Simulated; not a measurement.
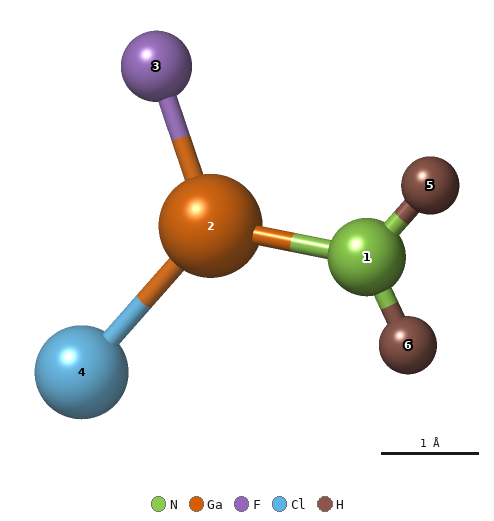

The structure as given in the input (ball-and-stick view, seen at a tilt; atoms are numbered from 1 in the order of the input). Sticks mark near contacts.

## Run report: GaNH2ClF, geometry relaxation

System: GaNH2ClF.
Method: PBE/def2-SVP, RKS.

The geometry comes from this level: PBE0-D4/def2-TZVP. Figures and captions count atoms from 1; the log counts them from 0 in places.

Input
```yaml
crystal:
  periodic: [false, false, false]
  atoms:
    - {symbol: N, position_ang: [-0.193400, 1.027000, -0.045900]}
    - {symbol: Ga, position_ang: [0.233000, -0.711000, 0.012900]}
    - {symbol: F, position_ang: [1.569300, -1.221300, 1.009300]}
    - {symbol: Cl, position_ang: [-0.740100, -2.208600, -1.123700]}
    - {symbol: H, position_ang: [0.201900, 1.691500, 0.596800]}
    - {symbol: H, position_ang: [-1.028600, 1.358600, -0.495600]}
basis:
  gaussian:
    orbitals: def2-SVP
hamiltonian:
  xc: {name: PBE}
relax:
  f_tol: 0.002
output:
  orbitals: {seedname: orbitals}
```

Launched with:
```bash
dft run job.yaml --threads 1 --pin off --max-ram 3480MiB --events-out events.jsonl --progress --plain --runs-dir runs
```

What the program printed
```
The last accepted step is kept in runs//last_step.txt (removed where the run ends without a failure and the disk answers)
Functional definition: PBE
  name "PBE"
  parameter kappa = 0.804
  parameter beta = 0.06672455060314922
  exchange = pbe_x(kappa = kappa, mu = beta*pi^2/3)
  correlation = pbe_c(beta = beta)
986 factors; their error is unknown
mean field evaluation 1: about -69100.7212 eV, gradient 7.9e1 eV
mean field evaluation 2: about -69042.6646 eV, gradient 1.6e2 eV
mean field evaluation 4: about -69111.3350 eV, gradient 1.8e1 eV
mean field evaluation 8: about -69111.9440 eV, gradient 1.1e-1 eV
mean field evaluation 16: about -69111.8943 eV, gradient 2.1e-4 eV
mean field -69111.89431079 eV, -2539.8152701971 hartree, gradient 5.7e-5 eV, S^2 0.000000; 0 other end points of the search recorded, 0 dependent functions left out
the calculation of the forces begins
reference -69111.89434716 eV, -2539.8152715336 hartree; 33, 33 occupied and 55, 55 virtual orbitals, 986 factors
relax step   1: F+E_penalty+E_count = -69111.89431079 eV  Δ(F+E_penalty+E_count) = +0.000e0 eV  max|allowed force component| = 5.883e-1 eV/Å  Δτ_max = 0.0000 Å  (27 SCF iters, accepted)
these checks for a lower state are left out or cut short: starts, cluster_reference, orbital_swaps, neighbouring_geometries, increment
986 factors; their error is unknown
mean field -69111.91713004 eV, -2539.8161087889 hartree, gradient 1.6e-5 eV, S^2 0.000000; 0 other end points of the search recorded, 0 dependent functions left out
the calculation of the forces begins
reference -69111.91716650 eV, -2539.8161101288 hartree; 33, 33 occupied and 55, 55 virtual orbitals, 986 factors
relax step   2: F+E_penalty+E_count = -69111.91713004 eV  Δ(F+E_penalty+E_count) = -2.282e-2 eV  max|allowed force component| = 1.869e-1 eV/Å  Δτ_max = 0.0241 Å  (30 SCF iters, accepted)
these checks for a lower state are left out or cut short: starts, cluster_reference, orbital_swaps, neighbouring_geometries, increment
986 factors; their error is unknown
mean field evaluation 32: about -69111.9196 eV, gradient 1.5e-5 eV
mean field -69111.91958369 eV, -2539.8161989588 hartree, gradient 1.5e-5 eV, S^2 0.000000; 0 other end points of the search recorded, 0 dependent functions left out
the calculation of the forces begins
reference -69111.91962019 eV, -2539.8162003004 hartree; 33, 33 occupied and 55, 55 virtual orbitals, 986 factors
relax step   3: F+E_penalty+E_count = -69111.91958369 eV  Δ(F+E_penalty+E_count) = -2.454e-3 eV  max|allowed force component| = 4.073e-2 eV/Å  Δτ_max = 0.0101 Å  (30 SCF iters, accepted)
these checks for a lower state are left out or cut short: starts, cluster_reference, orbital_swaps, neighbouring_geometries, increment
986 factors; their error is unknown
mean field -69111.92013553 eV, -2539.8162192387 hartree, gradient 1.6e-5 eV, S^2 0.000000; 0 other end points of the search recorded, 0 dependent functions left out
the calculation of the forces begins
reference -69111.92017206 eV, -2539.8162205812 hartree; 33, 33 occupied and 55, 55 virtual orbitals, 986 factors
relax step   4: F+E_penalty+E_count = -69111.92013553 eV  Δ(F+E_penalty+E_count) = -5.518e-4 eV  max|allowed force component| = 4.570e-2 eV/Å  Δτ_max = 0.0121 Å  (29 SCF iters, accepted)
these checks for a lower state are left out or cut short: starts, cluster_reference, orbital_swaps, neighbouring_geometries, increment
986 factors; their error is unknown
mean field -69111.92103539 eV, -2539.8162523081 hartree, gradient 1.8e-5 eV, S^2 0.000000; 0 other end points of the search recorded, 0 dependent functions left out
the calculation of the forces begins
reference -69111.92107205 eV, -2539.8162536552 hartree; 33, 33 occupied and 55, 55 virtual orbitals, 986 factors
relax step   5: F+E_penalty+E_count = -69111.92103539 eV  Δ(F+E_penalty+E_count) = -8.999e-4 eV  max|allowed force component| = 1.199e-1 eV/Å  Δτ_max = 0.0428 Å  (28 SCF iters, accepted)
these checks for a lower state are left out or cut short: starts, cluster_reference, orbital_swaps, neighbouring_geometries, increment
986 factors; their error is unknown
mean field -69111.92163481 eV, -2539.8162743363 hartree, gradient 1.5e-5 eV, S^2 0.000000; 0 other end points of the search recorded, 0 dependent functions left out
the calculation of the forces begins
reference -69111.92167146 eV, -2539.8162756830 hartree; 33, 33 occupied and 55, 55 virtual orbitals, 986 factors
relax step   6: F+E_penalty+E_count = -69111.92163481 eV  Δ(F+E_penalty+E_count) = -5.994e-4 eV  max|allowed force component| = 4.946e-2 eV/Å  Δτ_max = 0.0056 Å  (30 SCF iters, accepted)
these checks for a lower state are left out or cut short: starts, cluster_reference, orbital_swaps, neighbouring_geometries, increment
986 factors; their error is unknown
mean field -69111.92174775 eV, -2539.8162784867 hartree, gradient 1.6e-5 eV, S^2 0.000000; 0 other end points of the search recorded, 0 dependent functions left out
the calculation of the forces begins
reference -69111.92178439 eV, -2539.8162798333 hartree; 33, 33 occupied and 55, 55 virtual orbitals, 986 factors
relax step   7: F+E_penalty+E_count = -69111.92174775 eV  Δ(F+E_penalty+E_count) = -1.129e-4 eV  max|allowed force component| = 1.001e-2 eV/Å  Δτ_max = 0.0080 Å  (29 SCF iters, accepted)
these checks for a lower state are left out or cut short: starts, cluster_reference, orbital_swaps, neighbouring_geometries, increment
986 factors; their error is unknown
mean field evaluation 64: about -69111.9218 eV, gradient 5.0e-4 eV
mean field -69111.92175603 eV, -2539.8162787910 hartree, gradient 1.8e-5 eV, S^2 0.000000; 0 other end points of the search recorded, 0 dependent functions left out
the calculation of the forces begins
reference -69111.92179268 eV, -2539.8162801378 hartree; 33, 33 occupied and 55, 55 virtual orbitals, 986 factors
relax step   8: F+E_penalty+E_count = -69111.92175603 eV  Δ(F+E_penalty+E_count) = -8.279e-6 eV  max|allowed force component| = 8.260e-4 eV/Å  Δτ_max = 0.0026 Å  (22 SCF iters, accepted)
```

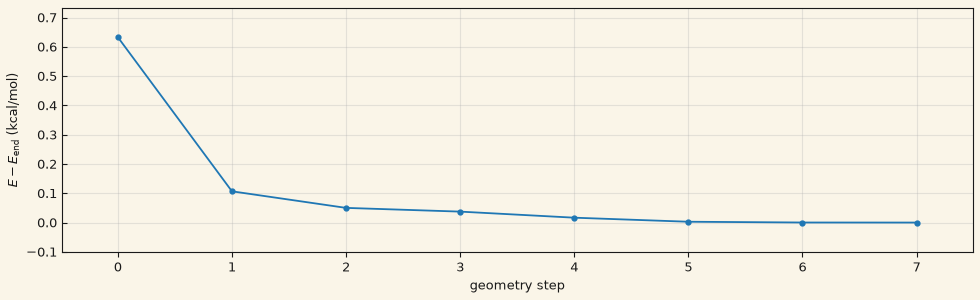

Progress of the relaxation, step by step (the first geometry is step 0 here and step 1 in the log).

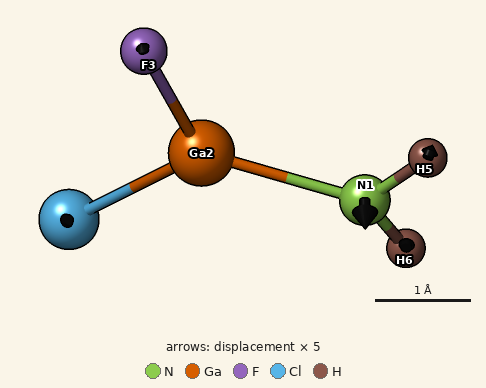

The starting structure with the displacements as black arrows, magnified 5 times (ball-and-stick view, seen at a tilt). The two geometries are laid on each other by the best rigid fit. After 7 geometry steps the energy has fallen by 0.63 kcal/mol. The largest force component goes from 0.59 to 0.00083 eV/Å. N1 moves most after the best rigid fit: 0.078 Å. Largest moves by element: N 0.078 Å, H 0.033 Å, Cl 0.025 Å, F 0.023 Å, Ga 0.007 Å. Among the contacts that change: Ga2–Cl4 2.117 → 2.145 Å, N1–Ga2 1.791 → 1.811 Å, Ga2–F3 1.743 → 1.763 Å, N1–H6 1.005 → 1.022 Å. Among the angles that change: Ga2–N1–H5 121.8° → 119.2°. (Atoms are counted from 1 in the order of the input.)

```
986 factors; their error is unknown
mean field -69111.92175603 eV, -2539.8162787910 hartree, gradient 1.8e-5 eV, S^2 0.000000; 1 other end points of the search recorded, 0 dependent functions left out
the calculation of the forces begins
reference -69111.92179268 eV, -2539.8162801378 hartree; 33, 33 occupied and 55, 55 virtual orbitals, 986 factors
Total energy: -69111.92179268 eV, -2539.8162801378 hartree
Atom 0 at    -0.149484     1.056118    -0.103271 Å, force     0.000637     0.000463     0.000619 eV/Å
Atom 1 at     0.232301    -0.710075     0.019881 Å, force     0.000097     0.000425    -0.000122 eV/Å
Atom 2 at     1.584604    -1.227541     1.025703 Å, force     0.000080    -0.000002     0.000281 eV/Å
Atom 3 at    -0.757465    -2.223284    -1.134923 Å, force    -0.000212    -0.000495    -0.000259 eV/Å
Atom 4 at     0.185422     1.690489     0.625458 Å, force     0.000224    -0.000463    -0.000221 eV/Å
Atom 5 at    -1.053278     1.350492    -0.479047 Å, force    -0.000826     0.000072    -0.000298 eV/Å
Dipole moment:    -0.316517     0.552103     0.044080 e Å
```

Trajectory as extended XYZ (Å, eV, eV/Å), 8 frames, from step=1 to step=8
```
6
Properties=species:S:1:pos:R:3:forces:R:3 step=1 energy=-69111.89431
N    -0.1934    1.0270   -0.0459    0.2183  -0.3361  -0.1416
Ga    0.2330   -0.7110    0.0129   -0.1293   0.1384  -0.0363
F     1.5693   -1.2213    1.0093    0.4383  -0.1544   0.3206
Cl   -0.7401   -2.2086   -1.1237   -0.2245  -0.3316  -0.2665
H     0.2019    1.6915    0.5968    0.2855   0.4575   0.4493
H    -1.0286    1.3586   -0.4956   -0.5883   0.2261  -0.3256
6
Properties=species:S:1:pos:R:3:forces:R:3 step=2 energy=-69111.91713
N    -0.1941    1.0304   -0.0443    0.0429  -0.0206  -0.0556
Ga    0.2323   -0.7155    0.0201   -0.1207  -0.0176  -0.0954
F     1.5837   -1.2233    1.0159    0.1869  -0.0741   0.1404
Cl   -0.7502   -2.2253   -1.1377   -0.0301  -0.0378  -0.0318
H     0.2067    1.7039    0.6040    0.0581   0.1008   0.1071
H    -1.0363    1.3661   -0.5042   -0.1370   0.0492  -0.0646
6
Properties=species:S:1:pos:R:3:forces:R:3 step=3 energy=-69111.91958
N    -0.1899    1.0344   -0.0521    0.0116   0.0407  -0.0251
Ga    0.2348   -0.7164    0.0189   -0.0277  -0.0228  -0.0068
F     1.5887   -1.2286    1.0230    0.0224  -0.0084   0.0126
Cl   -0.7534   -2.2267   -1.1405    0.0043   0.0050   0.0024
H     0.2058    1.7071    0.6060   -0.0071  -0.0056   0.0084
H    -1.0438    1.3664   -0.5014   -0.0034  -0.0089   0.0085
6
Properties=species:S:1:pos:R:3:forces:R:3 step=4 energy=-69111.92014
N    -0.1828    1.0380   -0.0612    0.0089   0.0457  -0.0152
Ga    0.2329   -0.7163    0.0212    0.0127  -0.0213   0.0121
F     1.5905   -1.2298    1.0234   -0.0235   0.0082  -0.0158
Cl   -0.7544   -2.2260   -1.1404    0.0051   0.0069   0.0073
H     0.2016    1.7057    0.6097   -0.0151  -0.0221  -0.0064
H    -1.0458    1.3646   -0.4988    0.0120  -0.0173   0.0180
6
Properties=species:S:1:pos:R:3:forces:R:3 step=5 energy=-69111.92104
N    -0.1577    1.0501   -0.0938   -0.0615   0.1199   0.0238
Ga    0.2315   -0.7137    0.0219    0.0646  -0.0166   0.0474
F     1.5884   -1.2306    1.0284   -0.0780   0.0283  -0.0568
Cl   -0.7562   -2.2237   -1.1396    0.0052   0.0048   0.0094
H     0.1917    1.6987    0.6185   -0.0308  -0.0838  -0.0653
H    -1.0556    1.3554   -0.4816    0.1006  -0.0526   0.0414
6
Properties=species:S:1:pos:R:3:forces:R:3 step=6 energy=-69111.92164
N    -0.1545    1.0525   -0.0972   -0.0205   0.0495   0.0067
Ga    0.2321   -0.7119    0.0208    0.0170  -0.0093   0.0130
F     1.5860   -1.2288    1.0266   -0.0223   0.0080  -0.0163
Cl   -0.7566   -2.2237   -1.1372    0.0028   0.0034   0.0047
H     0.1888    1.6949    0.6214   -0.0077  -0.0311  -0.0195
H    -1.0537    1.3532   -0.4806    0.0306  -0.0204   0.0114
6
Properties=species:S:1:pos:R:3:forces:R:3 step=7 energy=-69111.92175
N    -0.1502    1.0561   -0.1020    0.0061  -0.0100  -0.0001
Ga    0.2321   -0.7103    0.0201   -0.0013   0.0073  -0.0023
F     1.5853   -1.2275    1.0246    0.0005  -0.0002   0.0022
Cl   -0.7577   -2.2238   -1.1343   -0.0005   0.0002  -0.0004
H     0.1848    1.6905    0.6267   -0.0029   0.0004  -0.0024
H    -1.0522    1.3513   -0.4813   -0.0019   0.0023   0.0031
6
Properties=species:S:1:pos:R:3:forces:R:3 step=8 energy=-69111.92176
N    -0.1495    1.0561   -0.1033    0.0006   0.0005   0.0006
Ga    0.2323   -0.7101    0.0199    0.0001   0.0004  -0.0001
F     1.5846   -1.2275    1.0257    0.0001   0.0000   0.0003
Cl   -0.7575   -2.2233   -1.1349   -0.0002  -0.0005  -0.0003
H     0.1854    1.6905    0.6255    0.0002  -0.0005  -0.0002
H    -1.0533    1.3505   -0.4790   -0.0008   0.0001  -0.0003
```

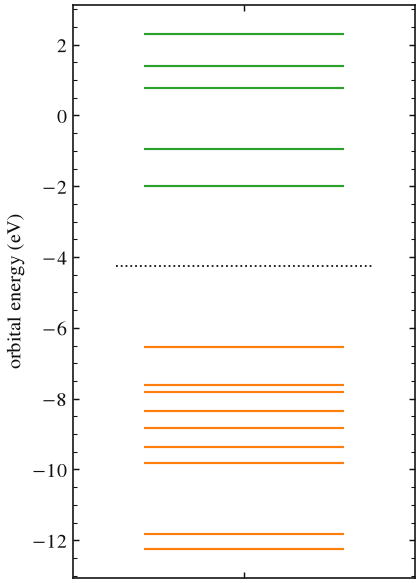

Orbital energies near the frontier; the dotted line parts filled from empty levels, and levels within 0.02 eV of each other stand side by side. Highest filled −6.53 eV, lowest empty −1.99 eV, 4.54 eV apart.

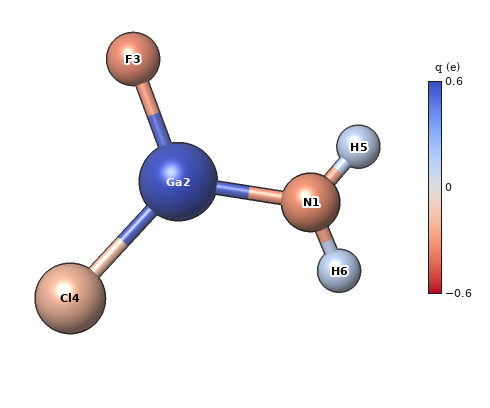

Mulliken charges, as the colour of each atom (ball-and-stick view, seen on its broad side; atoms are numbered from 1 in the order of the input; Mulliken charges depend strongly on the basis). By element: N −0.31, Ga +0.57, F −0.34, Cl −0.20 and H +0.14 e.

Key numbers

| quantity | value |
| --- | --- |
| outcome | converged |
| total energy | −2539.816280 hartree |
| basis functions | 88 |
| largest force | 0.001 eV/Å |
| SCF solution under orbital rotations | stable |
| HOMO | −6.53 eV |
| LUMO | −1.99 eV |
| dipole moment | 3.06 D |
| hardware | 1 thread of Arm Neoverse V2, 112 GiB of memory available, shared host |
| wall time | 23 s |
| peak memory | 0.14 GiB |
